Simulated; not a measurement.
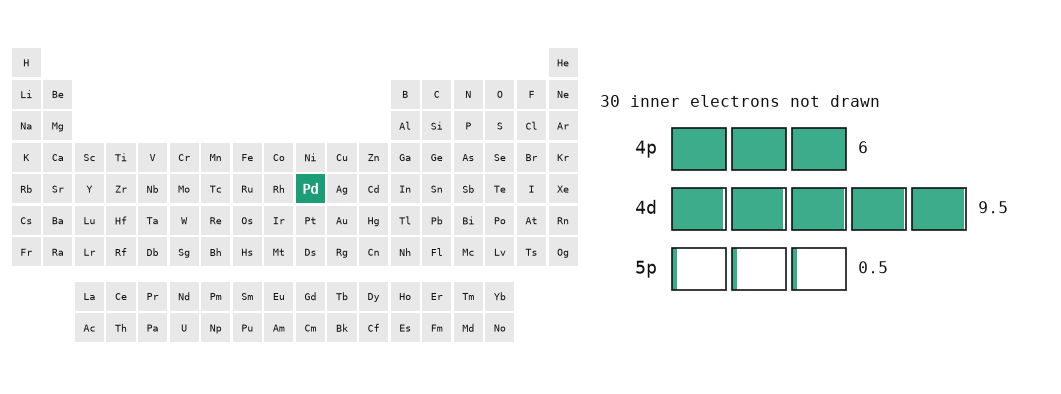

Fig. 1: Left, the place of palladium in the periodic table; right, the outer shells as the input fills them: a box for each of the 2l + 1 orbitals, shaded by the share of the shell that is filled, with the electron count at the right.

# Run report: Pd, atomic calculation

System: the neutral palladium atom in the configuration [Kr] 4d9.5 5p0.5.
Method: scalar-relativistic Kohn-Sham, LDA (Slater exchange, Perdew-Wang correlation), spin-unpolarised, spherical densities, finite nucleus (the in-house radial solver).

Input:
```
Z 46
configuration [Kr] 4d9.5 5p0.5
relativity scalar-relativistic
functional lda,pw
spin unpolarised
nucleus finite rms 4.5318 fm
c 137.035999084
```

Energies in input and log are in hartree, lengths in bohr (the nuclear radius in fm).

The program's output:
```
1s      1   2.0000        -887.02749328
2s      1   2.0000        -129.62373842
2p      1   6.0000        -116.30744490
3s      1   2.0000         -23.43080131
3p      1   6.0000         -19.05304577
3d      1  10.0000         -12.07569948
4s      1   2.0000          -3.23557028
4p      1   6.0000          -1.98204391
4d      1   9.5000          -0.24115238
5p      1   0.5000          -0.04634348
Etot -5040.952146777785
Ekin 5227.059601549562
Encl -12181.510198488544
Eh 2052.4767198264117
Exc -138.97826966521416
err 1.4293463851656344e-09
it 15
```

Orbitals:

| orbital | occupation | energy (eV) | ⟨r⟩ (bohr) | outer maximum (bohr) |
| --- | --- | --- | --- | --- |
| 1s | 2 | −24137.2 | 0.03189 | 0.0207 |
| 2s | 2 | −3527.2 | 0.1385 | 0.117 |
| 2p | 6 | −3164.9 | 0.1207 | 0.0934 |
| 3s | 2 | −637.585 | 0.3800 | 0.342 |
| 3p | 6 | −518.460 | 0.3792 | 0.335 |
| 3d | 10 | −328.597 | 0.3579 | 0.282 |
| 4s | 2 | −88.044 | 0.9451 | 0.850 |
| 4p | 6 | −53.934 | 1.042 | 0.908 |
| 4d | 9.5 | −6.562 | 1.532 | 1.09 |
| 5p | 0.5 | −1.261 | 5.261 | 3.83 |

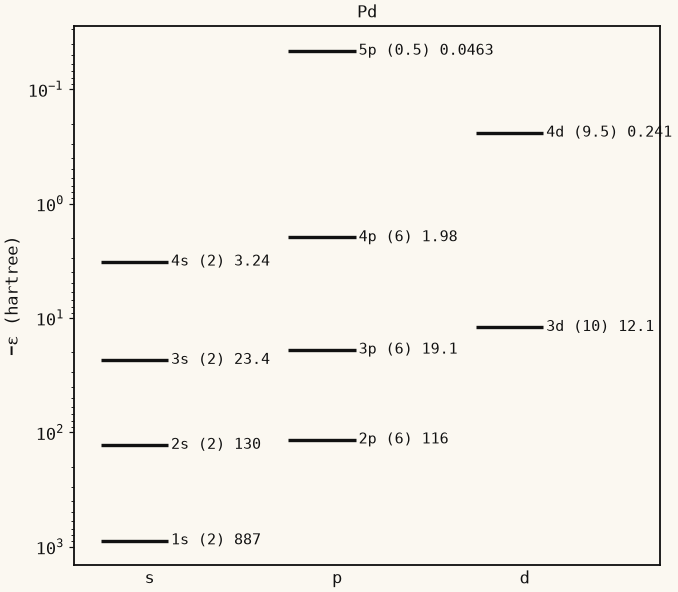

Fig. 2: All occupied levels, on a logarithmic scale of binding energy, are drawn (occupations in brackets). The highest occupied level is 5p at −0.0463 hartree. The highest 3 occupied levels, from the top down, are 5p (−0.0463 hartree), 4d (−0.241 hartree), 4p (−1.98 hartree).

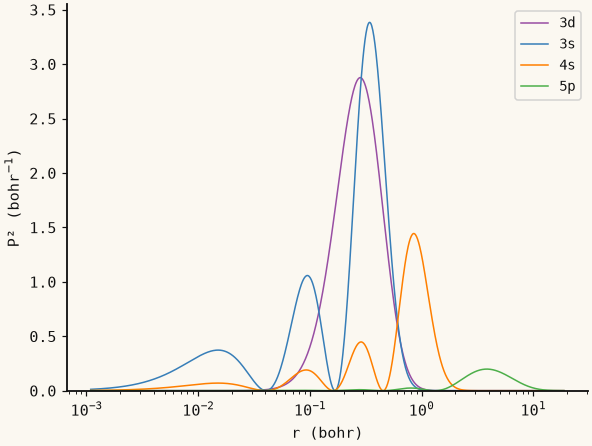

Fig. 3: The radial probability densities P² of 5p, 3d, 3s and 4s. 3d: outer maximum at 0.282 bohr, ⟨r⟩ = 0.358 bohr, 0 nodes, eigenvalue −328.6 eV; 3s: outer maximum at 0.342 bohr, ⟨r⟩ = 0.380 bohr, 2 nodes, eigenvalue −637.6 eV; 4s: outer maximum at 0.850 bohr, ⟨r⟩ = 0.945 bohr, 3 nodes, eigenvalue −88.0 eV; 5p: outer maximum at 3.83 bohr, ⟨r⟩ = 5.26 bohr, 3 nodes, eigenvalue −1.26 eV.

Key numbers:

| quantity | value |
| --- | --- |
| outcome | converged |
| total energy | −5040.9521 hartree |
| kinetic energy | 5227.0596 hartree |
| electron–nucleus energy | −12181.5102 hartree |
| Hartree energy | 2052.4767 hartree |
| exchange–correlation energy | −138.978270 hartree |
| radius at density 0.001 e/bohr³ | 4.20 bohr |
| SCF iterations | 15 |
| hardware | 1 CPU thread, shared host |

Cost: the run behind this took 0.09 s of wall time on one thread (processor not recorded).
